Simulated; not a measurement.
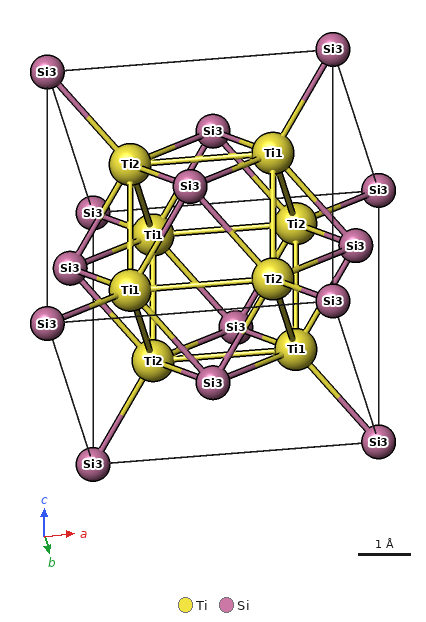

Figure 1. The input geometry (ball-and-stick view of the cell 4 times as large as that of the calculation, set on its symmetry axes, seen at an oblique angle; atoms are numbered from 1 in the order of the input). Near neighbours in the crystal (not all of them lie inside the picture): Ti has 4 Si at 2.41 Å and 6 Ti at 2.78 Å; Si has 8 Ti at 2.41 Å.

Ti2Si: single-point calculation

System: Ti2Si (Fm-3m, 3 atoms in the cell).
Method: DFT PBE, scalar-relativistic, plane waves, PAW, no spin polarisation.

The structure was made by swapping elements on the sites of another compound; it need not be a known phase. It belongs to a series of runs on one base structure; here: fluorite type (Fm-3m, No. 225). Figures and captions count atoms from 1; the log counts them from 0 in places.

The program's output
```
Engine: dft, x86_64-unknown-linux-gnu
Pseudopotentials: kind: paw
Pseudopotential: Ti, paw, valence charge 12, recommended cutoff 420 eV (normal), Ti.paw
Pseudopotential: Si, paw, valence charge 4, recommended cutoff 420 eV (normal), Si.paw
Functional definition: PBE
  parameter kappa = 0.804
  parameter beta = 0.06672455060314922
  exchange = pbe_x(kappa = kappa, mu = beta*pi^2/3)
  correlation = pbe_c(beta = beta)
Crystal: 3 atoms, lattice volume = 43.024 Å³
Basis set: ecut = 420 eV, 869 PW (Γ), exchange–correlation on 54×54×54 points (8 copies of the dense FFT grid, shifted against one another)
Bands: 18, of which v1, the nominal top of the filled ones, is band 14 counted from 1 (13 counted from 0)
Symmetry: 48 space group operations
Space group: Fm-3m (ITA 225), of the structure as read, at distance tolerance 3.5e-5 Å
k-points: 16 of 216
Non-local potential: Ti, projectors of the file, l = 0: 3, l = 1: 2, l = 2: 3, l = 3: 1
Non-local potential: Si, projectors of the file, l = 0: 2, l = 1: 2, l = 2: 2
PAW form: soft (Blöchl's): semilocal exchange-correlation on the pseudo side does not see the compensation charge
PAW one-centre angular grid: Ti, 590 points (default); XC on 64 Gauss nodes
PAW one-centre angular grid: Si, 110 points (default); XC on 64 Gauss nodes
Initial density: superposition of atomic densities (neutral atoms: chi_scale 0, normalization atom), corrected by the library's trained network
Initial wavefunctions: pseudopotential atomic-orbital guess
Functional: x = pbe(κ = 0.804, μ = 0.2195149727645171), c = pbe(β = 0.06672455060314922)
SCF iter   1: F=—  HF=-5635.146776 eV  |F-HF|=—  |Δ(HF+E_count)|=         —  Δρ=5.76e-3  dr2=1.82e-2  ethr=1.77e-3  ⟨swp⟩=5.0  Hψ=1369  notcnv=0
preconditioner: auto → Kerker (q_TF=auto, 2.540 Å⁻¹)  [metal: Δε(μ)=0.062 eV  Ē_g=4.677 eV  σ=0.100 eV  W_gap=0.32  n_scr=14 (ndim 8)  ℏωp=19.6 eV  f_vac=0.000  D(μ)=2.99/eV (n_scr^D=26)]
SCF iter   2: F=—  HF=-5635.144045 eV  |F-HF|=—  |Δ(HF+E_count)|=   2.73e-3  Δρ=3.42e-3  dr2=7.01e-3  ethr=6.51e-5  ⟨swp⟩=1.0  Hψ=416  notcnv=0
SCF iter   3: F=—  HF=-5635.142547 eV  |F-HF|=—  |Δ(HF+E_count)|=   1.50e-3  Δρ=1.01e-3  dr2=8.38e-4  ethr=2.50e-5  ⟨swp⟩=1.9  Hψ=326  notcnv=0
SCF iter   4: F=—  HF=-5635.142298 eV  |F-HF|=—  |Δ(HF+E_count)|=   2.49e-4  Δρ=2.94e-4  dr2=4.21e-5  ethr=2.99e-6  ⟨swp⟩=2.1  Hψ=364  notcnv=0
SCF iter   5: F=—  HF=-5635.142297 eV  |F-HF|=—  |Δ(HF+E_count)|=   6.83e-7  Δρ=7.98e-5  dr2=2.21e-6  ethr=1.50e-7  ⟨swp⟩=2.0  Hψ=367  notcnv=0
SCF iter   6: F=-5635.142299 eV  HF=-5635.142298 eV  |F-HF|=1.56e-8  |Δ(HF+E_count)|=   1.06e-6  Δρ=1.41e-5  dr2=6.39e-8  ethr=3.57e-10  ⟨swp⟩=3.8  Hψ=1140  notcnv=0
the search or the solves at the SCF's close seem to have found levels that the self-consistency loop had missed (the run counts 1). By its estimate they hold under 1e-12 electrons; where the run keeps them, the occupations were computed again with them
SCF 1 converged in 6 iterations: F = -5635.142299 eV  dr2 = 6.39e-8
  greatest PAW one-centre occupation: 0.999 electrons in one spin orbital (limit 2), on the Ti atom at site 1 (counted from 0), in its partial waves of l = 0
SCF converged after 6 iterations
Free energy (F): -5635.142299 eV
Harris-Foulkes:  -5635.142298 eV  (|F-HF|=1.56e-8)
Internal energy: -5635.126546 eV  (E = F + TS)
E sigma→0 (E₀):  -5635.134422 eV
Entropy (-TS):   -0.015752 eV (-5.251 meV/atom)
Fermi energy:    14.025352 eV
--- Per-component energies (eV) ---
  E_band       = -259.773309
  E_kinetic    = 602.953901
  E_local      = -1752.894961  (includes V_loc(G=0)·N_el)
  E_nonlocal   = 46.212853
  E_hartree    = 745.661015
  E_xc         = -256.735208
  E_vxc        = -299.422895  (∫ρ·V_xc dr)
  E_paw        = -2610.675230  (= ΣΔE_a)
  E_vpaw       = -347.934711  (= ΣTr[D̂ρ^β])
  E_aug_tail   = 0.000254  (compensation charges beyond the density's cutoff)
  E_ewald      = -2409.649172
  E_smearing   = -0.015752  (= −TS)
  E_closure    = -0.000000  (closes the sum)
  Σ components = -5635.142299   (vs F -5635.142299, Δ=0.00e0)
--- Forces (eV/Å), atoms counted from 1 ---
  atom   1  Ti     0.00000000     0.00000000    -0.00000000
  atom   2  Ti     0.00000000     0.00000000     0.00000000
  atom   3  Si    -0.00000000     0.00000000    -0.00000000
  max |Σ_I F_I| component: 1.85e-17 eV/Å
--- Stress (GPa, compression-positive) ---
       36.721258       0.000000       0.000000
        0.000000      36.721258       0.000000
       -0.000000       0.000000      36.721258
  P = ⅓ Tr σ = 36.7213 GPa (367.213 kbar)
--- Band table (eV; the first three rows and the last of 16) ---
  k-point 0: bands = ["-42.2700", "-42.0520", "-18.7185", "-18.7185", "-18.7185", "-18.2918", "-18.2918", "-18.2918", "4.1937", "10.6560", "10.6560", "10.6560", "12.4482", "12.4482", "17.1274", "17.1274", "17.1274", "18.6270"]
  k-point 1: bands = ["-42.2548", "-42.0661", "-18.6995", "-18.6927", "-18.6927", "-18.3332", "-18.3232", "-18.3232", "4.5593", "10.4045", "10.8849", "10.8849", "12.6796", "12.6796", "16.6028", "16.7363", "16.7363", "17.7169"]
  k-point 2: bands = ["-42.2139", "-42.1050", "-18.6429", "-18.6202", "-18.6202", "-18.4343", "-18.4068", "-18.4068", "5.4324", "9.9499", "11.4265", "11.4265", "13.3547", "13.3547", "15.6255", "15.7822", "15.7822", "16.3945"]
  k-point 15: bands = ["-42.1758", "-42.1398", "-18.8827", "-18.8282", "-18.6654", "-18.3813", "-18.2225", "-18.1947", "6.4876", "9.9635", "11.4406", "12.0331", "12.7936", "13.7747", "13.9229", "15.5090", "15.7724", "15.9472"]
```

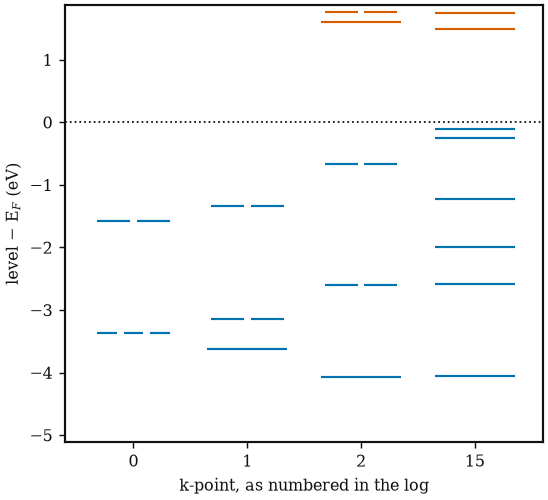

Figure 2. Kohn–Sham levels near the Fermi level (dotted) at the few k-points that the log prints; levels within 0.02 eV of each other stand side by side. The system is metallic on the full mesh.

This output came from the following input.

Input file
```yaml
crystal:
  lattice:
    - [0.0, 2.7811688667, 2.7811688667]
    - [2.7811688667, 0.0, 2.7811688667]
    - [2.7811688667, 2.7811688667, 0.0]
  atoms:
    - { symbol: Ti, position: [0.25, 0.25, 0.25] }
    - { symbol: Ti, position: [0.75, 0.75, 0.75] }
    - { symbol: Si, position: [0.0, 0.0, 0.0] }
basis:
  ecutwfc: 420
kpoints:
  mp_grid: { grid: [6, 6, 6] }
hamiltonian:
  xc: pbe
scf:
  occupations: { method: gaussian, width: 0.1 }
  lower_state_search: "off"
output:
  forces: true
  stress: true
  eigenvalues: true
```

Launched with:
```bash
dft run input.yaml --threads 1 --pin off --max-ram 2560MiB --backend cpu --events-out ev --progress --plain --runs-dir out
```

Results in brief

| quantity | value |
| --- | --- |
| outcome | converged |
| space group (tolerance 0.01 Å) | Fm-3m (225) |
| electrons treated | 28 |
| free energy | −5635.1423 eV |
| Fermi energy | 14.025 eV |
| gap on the k-point mesh | none (metallic) |
| pressure | 36.72 GPa |
| largest force (length of the vector) | under 0.001 eV/Å |
| hardware | 1 thread of Intel Xeon @ 2.50GHz (Skylake/Cascade Lake), 192 GiB of memory available, shared host |
| wall time | 1.6 s |
| peak memory | 0.36 GiB |

Remarks

The cell is under a pressure of 37 GPa at this level, so it is not at its equilibrium volume.
